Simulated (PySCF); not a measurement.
# C5H17AlP2: what the fields show

```xyz
25

C     1.6159    0.5337   -0.9656
C     0.9712   -0.0350    0.2978
C     1.5876   -1.3811    0.6601
C     1.1273    0.9621    1.4451
P    -0.8528   -0.1272   -0.1163
C    -1.6198   -1.0204    1.3009
Al   -1.7658    1.9286   -1.1806
P    -0.9304   -1.6595   -1.6394
H     2.6688    0.7567   -0.7976
H     1.1042    1.4552   -1.2589
H     1.5431   -0.1818   -1.7870
H     1.4156   -2.1100   -0.1320
H     1.1720   -1.7668    1.5885
H     2.6628   -1.2688    0.7921
H     0.7206    0.5627    2.3727
H     0.6060    1.8900    1.2059
H     2.1804    1.1884    1.6072
H    -1.2636   -2.0478    1.3629
H    -2.6990   -1.0192    1.1470
H    -1.4041   -0.4899    2.2262
H    -3.2642    1.4499   -1.0672
H    -1.2033    3.0349   -0.2228
H    -1.0973    1.7713   -2.6007
H    -0.9623   -0.7131   -2.6631
H    -2.3239   -1.6889   -1.5662
```

Geometry: GFN2-xTB.

These are results of PBE0/pcSseg-1, SCF density, gas phase, non-relativistic (PySCF 2.14.0), not measurements.

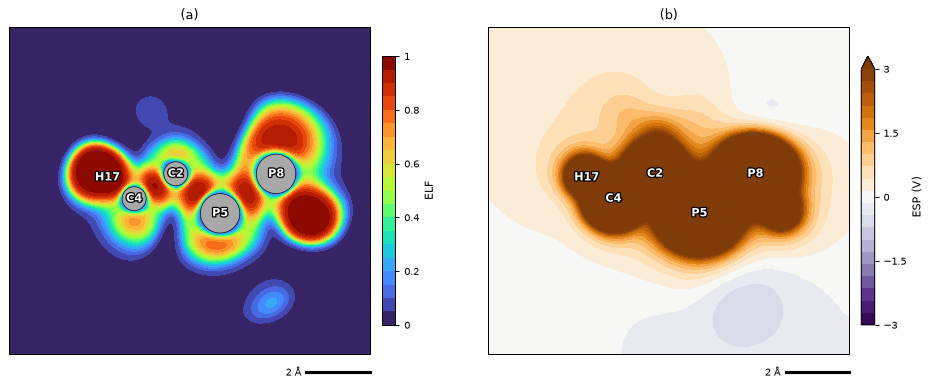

Figure 1. (a) electron localisation function; (b) electrostatic potential on the plane of atoms C4, C2 and P5. Grey discs cover the atomic cores in the ELF map.

Question: Describe what can be read from this map.

Answer:
- The section cuts through C, P and H sites.
- C–C (1.53 Å): the ELF peaks at about 0.95 between the atoms: a shared electron pair.
- P–P (2.16 Å): the ELF peaks at about 0.95 between the atoms: a covalent bond.
- C–H (1.09 Å): the ELF climbs to about 1 towards the hydrogen, as it does in any bond to H (an ordinary covalent bond to hydrogen).
- The ELF also peaks beside P8, away from the bonds: lone-pair regions.
- In this plane, outside the dense part of the molecule, the potential is most negative (−0.6 V) near H21, which lies off the plane.

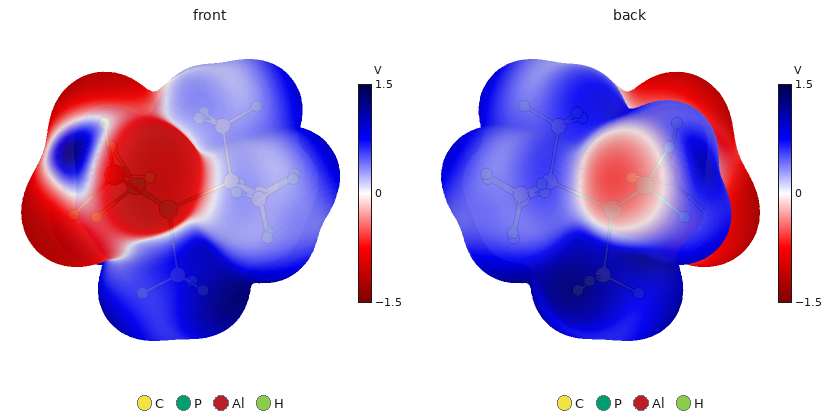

Figure 2. The electrostatic potential painted on the density surface at 0.002 e/bohr³, seen from the front and from behind; the colour scale runs from red (negative) to blue (positive).

Question: Where is the surface potential most negative and most positive?

Answer: The most negative region (about −1.2 V, or −28 kcal/mol for a unit charge) lies over H21 and H22, the most positive (about +1.3 V, or +30 kcal/mol for a unit charge) over Al7, H15, H18 and H20.

The PBE0/pcSseg-1 NMR shielding run behind this (25 atoms in its input) needed 2.3 min (wall time) on one thread of Arm Neoverse N1, with a peak memory of 1.1 GiB. The host was shared with other jobs.
